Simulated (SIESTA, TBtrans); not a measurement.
# 13 atomic layers of GaAs(001), As-terminated, between Fe(100) leads (relaxed at zero bias, lead layers held): electron transport, part 2 of 4

A study of how the conductance of 13 atomic layers of GaAs(001), As-terminated, between Fe(100) leads (relaxed at zero bias, lead layers held) changes with the level of theory. The current runs along the third cell vector; the first and last atoms are layers of the leads.

SIESTA 5.4.2 and TBtrans 5.4.2; PBE, numerical atomic orbitals (DZP), PseudoDojo norm-conserving files converted to PSML; other levels are named step by step (the session's first sound run).

So far. Step 2 (Relaxation with the leads held): The path lists 10 of the run's 15 geometries, picked evenly, with step numbers rebuilt afterwards that can be off by one. From the first geometry to the last the energy changes by -0.228 eV. Step 3 (Bulk run of the lead): SIESTA lists orbital radii in bohr. The longest on the lead's atoms, 6.58 bohr, is 3.48 Å, so two such orbitals overlap up to 6.96 Å; the nearest atoms of layers two apart are 10.11 Å apart.

## Step 4: The junction at zero bias, case PBE, DZP, periodic

This step: PBE, numerical atomic orbitals (DZP), PseudoDojo norm-conserving files converted to PSML; periodic run of the junction (SIESTA 5.4.2).

System of this step: 13 atomic layers of GaAs(001), As-terminated, between Fe(100) leads as built, then relaxed. The cell holds 47 atoms: 34 Fe, 7 As and 6 Ga. Cell: a = 4.002 Å, b = 4.002 Å, c = 43.422 Å, α = 90.0°, β = 90.0°, γ = 90.0°. Regions: left electrode layer, 12 atoms (12 Fe); scattering region, 23 atoms (10 Fe, 7 As and 6 Ga); right electrode layer, 12 atoms (12 Fe). The structure's axis is c.

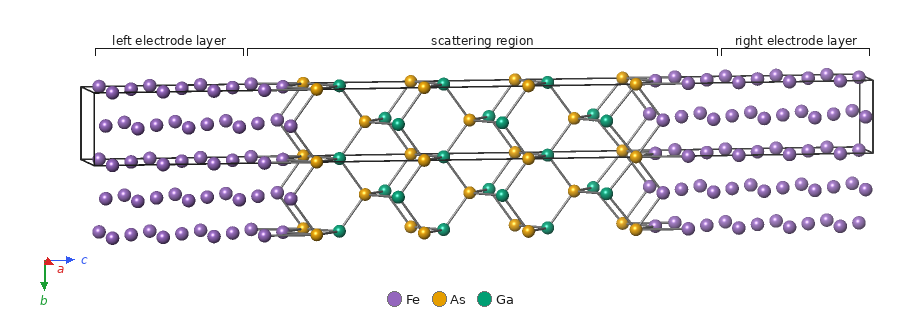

The cell of this step (iron purple, arsenic orange, gallium teal). 1×2×1 cells are drawn. Some periodic images of atoms are drawn too.

The junction runs as a periodic cell, and its Hamiltonian is saved for the transmission.

Input file DEV.fdf:

```
SystemLabel DEV
NumberOfAtoms 47
NumberOfSpecies 3
%block ChemicalSpeciesLabel
  1 26 Fe
  2 33 As
  3 31 Ga
%endblock ChemicalSpeciesLabel
LatticeConstant 1.0 Ang
%block LatticeVectors
  4.002224 0.000000 0.000000
  0.000000 4.002224 0.000000
  0.000000 0.000000 43.421556
%endblock LatticeVectors
AtomicCoordinatesFormat Ang
%block AtomicCoordinatesAndAtomicSpecies
  0.000000 0.000000 0.707500 1
  2.001112 2.001112 0.707500 1
  2.001112 0.000000 2.122500 1
  0.000000 2.001112 2.122500 1
  0.000000 0.000000 3.537500 1
  2.001112 2.001112 3.537500 1
  2.001112 0.000000 4.952500 1
  0.000000 2.001112 4.952500 1
  0.000000 0.000000 6.367500 1
  2.001112 2.001112 6.367500 1
  2.001112 0.000000 7.782500 1
  0.000000 2.001112 7.782500 1
  -0.000000 -0.000000 9.189261 1
  2.001112 2.001112 9.194773 1
  2.001112 0.000000 10.589354 1
  -0.000000 2.001111 10.653809 1
  0.000004 -0.000005 12.098840 2
  2.001111 -0.000001 13.737310 3
  2.001115 2.001111 15.175326 2
  0.000001 2.001111 16.652230 3
  0.000001 0.000000 18.096942 2
  2.001112 0.000002 19.552652 3
  2.001114 2.001113 21.002718 2
  0.000002 2.001112 22.453873 3
  0.000000 0.000000 23.909711 2
  2.001112 0.000001 25.354535 3
  2.001111 2.001113 26.833711 2
  -0.000001 2.001112 28.269334 3
  0.000024 -0.000007 29.907695 2
  2.001120 -0.000000 31.360481 1
  0.000003 2.001111 31.414796 1
  0.000003 0.000002 32.821342 1
  2.001112 2.001113 32.816036 1
  2.001113 0.000001 34.227278 1
  0.000001 2.001114 34.232411 1
  0.000000 0.000000 35.639056 1
  2.001112 2.001112 35.639056 1
  2.001112 0.000000 37.054056 1
  0.000000 2.001112 37.054056 1
  0.000000 0.000000 38.469056 1
  2.001112 2.001112 38.469056 1
  2.001112 0.000000 39.884056 1
  0.000000 2.001112 39.884056 1
  0.000000 0.000000 41.299056 1
  2.001112 2.001112 41.299056 1
  2.001112 0.000000 42.714056 1
  0.000000 2.001112 42.714056 1
%endblock AtomicCoordinatesAndAtomicSpecies
%block DM.InitSpin
  1 2.50
  2 2.50
  3 2.50
  4 2.50
  5 2.50
  6 2.50
  7 2.50
  8 2.50
  9 2.50
  10 2.50
  11 2.50
  12 2.50
  13 2.50
  14 2.50
  15 2.50
  16 2.50
  30 2.50
  31 2.50
  32 2.50
  33 2.50
  34 2.50
  35 2.50
  36 2.50
  37 2.50
  38 2.50
  39 2.50
  40 2.50
  41 2.50
  42 2.50
  43 2.50
  44 2.50
  45 2.50
  46 2.50
  47 2.50
%endblock DM.InitSpin
XC.Functional GGA
XC.Authors PBE
PAO.BasisSize DZP
PAO.EnergyShift 0.01 Ry
PAO.SplitNorm 0.15
Mesh.Cutoff 300 Ry
ElectronicTemperature 300 K
Spin polarized
MaxSCFIterations 200
SCF.MustConverge true
SCF.DM.Tolerance 0.0001
SCF.H.Tolerance 0.001 eV
SCF.Mixer.Method Pulay
SCF.Mixer.Weight 0.05
SCF.Mixer.History 10
WriteMullikenPop 1
%block kgrid.MonkhorstPack
  6 0 0 0.0
  0 6 0 0.0
  0 0 2 0.0
%endblock kgrid.MonkhorstPack
%block TS.Elecs
  Left
  Right
%endblock TS.Elecs
%block TS.Elec.Left
  HS ELEC.TSHS
  DM-init bulk
  chemical-potential Left
  semi-inf-direction -A3
  electrode-position 1
  bulk true
  Eta 0.0001 eV
  Out-of-core true
  tbt.Out-of-core false
%endblock TS.Elec.Left
%block TS.Elec.Right
  HS ELEC.TSHS
  DM-init bulk
  chemical-potential Right
  semi-inf-direction +A3
  electrode-position end -1
  bulk true
  Eta 0.0001 eV
  Out-of-core true
  tbt.Out-of-core false
%endblock TS.Elec.Right
%block TS.ChemPots
  Left
  Right
%endblock TS.ChemPots
%block TS.ChemPot.Left
  mu V/2
  contour.eq
    begin
      C-Left
      T-Left
    end
%endblock TS.ChemPot.Left
%block TS.Contour.C-Left
  part circle
  from -110.0 eV + V/2 to -10 kT + V/2
  points 40
  method g-legendre
%endblock TS.Contour.C-Left
%block TS.Contour.T-Left
  part tail
  from prev to inf
  points 10
  method g-fermi
%endblock TS.Contour.T-Left
%block TS.ChemPot.Right
  mu -V/2
  contour.eq
    begin
      C-Right
      T-Right
    end
%endblock TS.ChemPot.Right
%block TS.Contour.C-Right
  part circle
  from -110.0 eV - V/2 to -10 kT - V/2
  points 40
  method g-legendre
%endblock TS.Contour.C-Right
%block TS.Contour.T-Right
  part tail
  from prev to inf
  points 10
  method g-fermi
%endblock TS.Contour.T-Right
TS.Elecs.Neglect.Principal true
TS.Contours.Eq.Pole 2.5 eV
%block TS.Contours.nEq
  neq
%endblock TS.Contours.nEq
%block TS.Contour.nEq.neq
  part line
  from -|V|/2 - 5 kT to |V|/2 + 5 kT
  delta 0.02 eV
  method mid-rule
%endblock TS.Contour.nEq.neq
Diag.ParallelOverK true
SaveElectrostaticPotential true
DM.UseSaveDM true
SolutionMethod diagon
TS.HS.Save true
```

Command:

```sh
$ OMP_NUM_THREADS=1 mpirun -n 8 siesta DEV.fdf > periodic.scf0.out
```

The log of the run:

```text
[set-up: chosen lines alone; mixer, timer, moment and ruler lines and repeats of a warning are left out throughout]
                           *  WELCOME TO SIESTA  *
reinit: Reading from file DEV.fdf
reinit: System Label: DEV
Semicore shell(s) with  8 electrons included in the valence for Fe
Semicore shell(s) with 10 electrons included in the valence for As
Semicore shell(s) with 10 electrons included in the valence for Ga
# WARNING: This information might be incomplete!
siesta: System type = bulk
initatomlists: Number of atoms, orbitals, and projectors:     47   880   846
redata: Spin configuration                          = collinear
redata: Mesh Cutoff                                 =   300.0000 Ry
redata: Max. number of SCF Iter                     =      200
Total number of electrons:   727.000000
siesta: k-grid: Number of k-points = 46
Attempting to read DM from file... Failed...
InitMesh: MESH = 48 x 48 x 480 = 1105920
InitMesh: Mesh cutoff (required, used) =   300.000   337.733 Ry
[...]
iscf     Eharris(eV)        E_KS(eV)     FreeEng(eV)     dDmax    Ef(eV) dHmax(eV)
   scf:    1  -147992.289099  -148439.832792  -148439.910487  0.491100 -2.255324 48.622365
   scf:    2  -139520.365408  -145691.930774  -145692.009082  0.291435 -3.497537402.169884
   scf:    3  -141909.244622  -147393.241752  -147393.337606  0.506994 -2.832930271.622748
   scf:    4  -148551.085190  -148455.166335  -148455.246217  0.209107 -2.908949 78.154930
   scf:    5  -148416.823738  -148489.792787  -148489.873782  0.107741 -2.924943 59.168979
   scf:    6  -148548.967923  -148544.973425  -148545.067938  0.181969 -2.999661 11.951013
   scf:    7  -148512.486656  -148544.596589  -148544.693327  0.112764 -3.280460 36.321622
   scf:    8  -148575.891891  -148572.095831  -148572.193137  0.101519 -3.483760 20.638975
   scf:    9  -148610.108703  -148599.160030  -148599.257279  0.078986 -3.873099  4.416816
   scf:   10  -148604.770043  -148603.822411  -148603.924106  0.047774 -4.081090  4.012407
   scf:   11  -148604.114819  -148604.079208  -148604.181163  0.014662 -4.075255  2.942145
   scf:   12  -148604.300571  -148604.224270  -148604.326001  0.007346 -4.065407  2.306382
   scf:   13  -148604.401036  -148604.350831  -148604.452257  0.004667 -4.086566  1.016762
   scf:   14  -148604.554678  -148604.467958  -148604.568826  0.007502 -4.094845  1.051790
   scf:   15  -148604.590913  -148604.534902  -148604.635262  0.003802 -4.099857  0.688949
   scf:   16  -148604.551907  -148604.546612  -148604.646746  0.000989 -4.100147  0.654082
   scf:   17  -148604.616992  -148604.587268  -148604.686957  0.003067 -4.107169  0.607759
   scf:   18  -148604.688452  -148604.644346  -148604.742802  0.005089 -4.100878  0.460122
   scf:   19  -148604.619858  -148604.642696  -148604.741044  0.003141 -4.101353  0.826460
   scf:   20  -148604.746802  -148604.700992  -148604.798590  0.005993 -4.103464  0.334676
   scf:   21  -148604.730513  -148604.716126  -148604.813526  0.002521 -4.106930  0.403053
   scf:   22  -148604.723871  -148604.721585  -148604.818954  0.000888 -4.108693  0.240123
   scf:   23  -148604.742372  -148604.732362  -148604.829673  0.001827 -4.111751  0.153754
   scf:   24  -148604.741548  -148604.737003  -148604.834263  0.001121 -4.110660  0.182039
[... further lines left out ...]
   scf:   30  -148604.757362  -148604.756103  -148604.853432  0.001153 -4.102621  0.048369
   scf:   31  -148604.756396  -148604.756280  -148604.853630  0.000526 -4.102465  0.052532
   scf:   32  -148604.757135  -148604.756710  -148604.854112  0.000829 -4.101645  0.024354
   scf:   33  -148604.756902  -148604.756811  -148604.854251  0.000459 -4.101229  0.026086
   scf:   34  -148604.757006  -148604.756908  -148604.854452  0.001148 -4.100372  0.029428
   scf:   35  -148604.756937  -148604.756924  -148604.854512  0.000379 -4.100300  0.021049
   scf:   36  -148604.756901  -148604.756913  -148604.854535  0.000188 -4.100320  0.017475
   scf:   37  -148604.756891  -148604.756902  -148604.854564  0.000283 -4.100306  0.018271
   scf:   38  -148604.756859  -148604.756879  -148604.854610  0.000502 -4.100268  0.013715
   scf:   39  -148604.756827  -148604.756852  -148604.854651  0.000507 -4.100123  0.013117
   scf:   40  -148604.756766  -148604.756808  -148604.854692  0.000535 -4.099902  0.009897
   scf:   41  -148604.756752  -148604.756780  -148604.854709  0.000324 -4.099792  0.011395
   scf:   42  -148604.756730  -148604.756754  -148604.854723  0.000215 -4.099764  0.008789
   scf:   43  -148604.756724  -148604.756739  -148604.854731  0.000151 -4.099737  0.008104
   scf:   44  -148604.756609  -148604.756672  -148604.854756  0.000557 -4.099640  0.005099
   scf:   45  -148604.756596  -148604.756634  -148604.854767  0.000290 -4.099639  0.005700
   scf:   46  -148604.756517  -148604.756574  -148604.854779  0.000424 -4.099593  0.003633
   scf:   47  -148604.756534  -148604.756554  -148604.854782  0.000160 -4.099579  0.003675
   scf:   48  -148604.756479  -148604.756516  -148604.854787  0.000255 -4.099569  0.002318
   scf:   49  -148604.756475  -148604.756496  -148604.854789  0.000140 -4.099580  0.003427
   scf:   50  -148604.756390  -148604.756442  -148604.854792  0.000349 -4.099540  0.001162
   scf:   51  -148604.756431  -148604.756437  -148604.854793  0.000038 -4.099542  0.001256
   scf:   52  -148604.756430  -148604.756434  -148604.854793  0.000023 -4.099540  0.001028
   scf:   53  -148604.756424  -148604.756429  -148604.854793  0.000040 -4.099528  0.000782
SCF Convergence by DM+H criterion
max |DM_out - DM_in|         :     0.0000401608
max |H_out - H_in|      (eV) :     0.0007815225
SCF cycle converged after 53 iterations
[...]
siesta: E_KS(eV) =          -148604.7564
[...]
Max    0.388815    constrained
[...]
[... cut ...]
[...]
siesta: Final energy (eV):
siesta:  Band Struct. =  -23992.383541
siesta:       Kinetic =   78123.329084
siesta:       Hartree =  442353.642372
siesta:         Edftu =       0.000000
siesta:       Eso     =       0.000000
siesta:    Ext. field =       0.000000
siesta:         Exch. =  -23108.636848
siesta:         Corr. =   -1302.678316
siesta:     Bulk bias =       0.000000
siesta:   Exch.-corr. =  -24411.315163
siesta:  Ion-electron = -965029.785111
siesta:       Ion-ion =  320359.372390
siesta:       Ekinion =       0.000000
siesta: D3 dispersion =       0.000000
siesta:         Total = -148604.756429
siesta:         Fermi =      -4.099528
[...]
WARNING: BASIS_ENTHALPY and BASIS_HARRIS_ENTHALPY files are deprecated. They will be removed in future releases.
[...]
Job completed
Job completed
```

The job ended after 31 min (8 MPI ranks of Arm Neoverse V2, shared host; peak memory 3.4 GiB).

This step gave:

```
free energy  : -148604.8548 eV
Fermi energy : -4.100 eV
orbitals     : 880
```

Mulliken moment by element, in μB:

| element | atoms | mean | spread (r.m.s.) | least | largest |
| --- | --- | --- | --- | --- | --- |
| Fe | 34 | 2.28 | 0.11 | 2.20 | 2.58 |
| As | 7 | -0.02 | 0.05 | -0.11 | 0.02 |
| Ga | 6 | 0.00 | 0.01 | -0.01 | 0.01 |

The atoms farthest from the mean of their element:

| atom | x, y, z (Å) | Mulliken moment (μB) |
| --- | --- | --- |
| Fe31 | 0.00, 2.00, 31.41 | 2.58 |
| Fe15 | 2.00, 0.00, 10.59 | 2.57 |
| Fe16 | 0.00, 2.00, 10.65 | 2.52 |
| Fe30 | 2.00, 0.00, 31.36 | 2.52 |
| Fe33 | 2.00, 2.00, 32.82 | 2.40 |
| Fe14 | 2.00, 2.00, 9.19 | 2.39 |
| Fe2 | 2.00, 2.00, 0.71 | 2.20 |
| Fe45 | 2.00, 2.00, 41.30 | 2.20 |

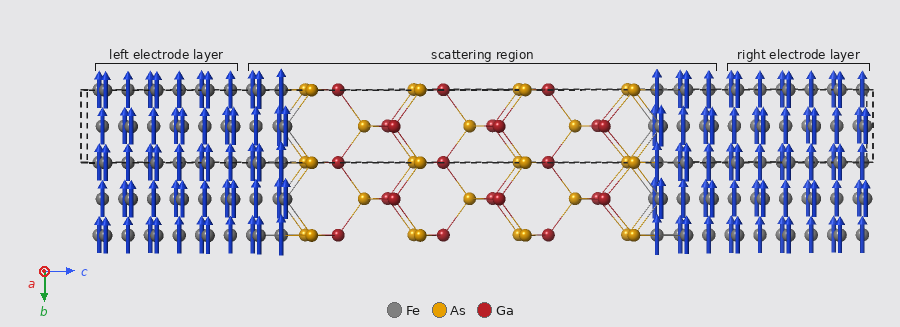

Mulliken moment as arrows, the longest 2.58 μB. Up and down stand for the sign. Arrows give size and sign along the axis of quantisation, drawn up and down the page. 1×2×1 cells are drawn. Some periodic images of atoms are drawn too.

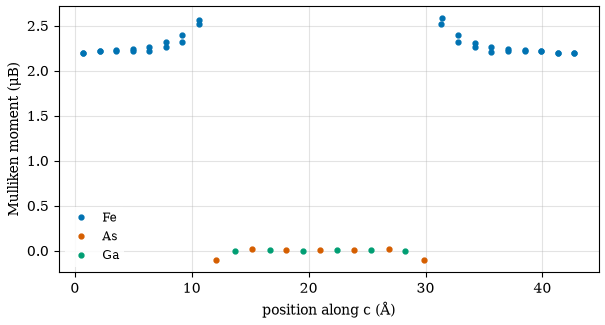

Mulliken moment along the cell.

This run is periodic; the leads' self-energies come in only at the next step. The largest force on an atom between the electrode layers is 0.39 eV/Å.

[end of part 2 of 4]

[Logs are printed without paths, hosts, clocks, repeated set-up lines and the standing remarks that a program may print on its own settings, such as how far it seeks lower states.]

[Hosts, paths, dates, database ids (printed as entryN), source tags and the programs' standing remarks are cut or masked in the printed files.]

[The hand estimate by Mott's formula is printed only where it lies within 25 % of the full integral.]
